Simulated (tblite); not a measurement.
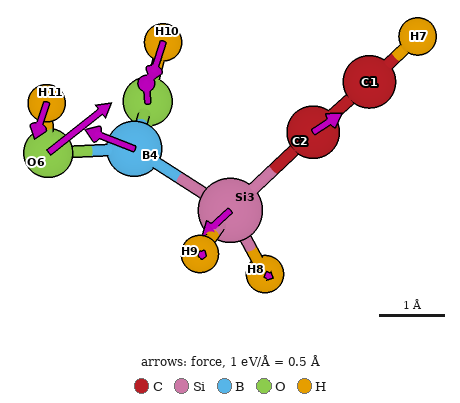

Starting geometry of C$_{2}$H$_{5}$BO$_{2}$Si with the computed forces as purple arrows. The picture is a ball-and-stick view, seen at a tilt.

Theory: GFN2-xTB geometry optimisation, gas phase (tblite 0.8.0). 

Q: Is this structure relaxed? If not, where do the atoms go?

A: It isn't relaxed: the largest force vector, on an O atom, is 2.54 eV/Å. The final displacements follow the starting forces only in part (cosine between the two patterns 0.42). Over 74 geometry steps the energy falls by 35.3 kcal/mol. The largest move after the best rigid fit is that of an H atom, 1.06 Å. Largest moves by element: H 1.06 Å, O 0.42 Å, C 0.30 Å, B 0.24 Å, Si 0.09 Å. Some distances before and after: B–O 1.462 → 1.355 Å, C–Si 1.818 → 1.860 Å, H–O 0.989 → 0.961 Å, B–Si 1.954 → 1.973 Å. Among the angles between lasting bonds that change: B–O–H 104.1° → 118.2°, C–Si–H 110.0° → 104.1°, B–Si–H 109.3° → 114.8°. Among other motions, groups turn about B–O by about 90°, B–O by about 90°.

Time and hardware: the GFN2-xTB geometry optimisation behind this (11 atoms in its input) took 1.3 s of wall time on one thread of Intel Xeon at 2.5 GHz, with a peak memory of 0.18 GiB. The host was shared with other jobs, which can slow a run.
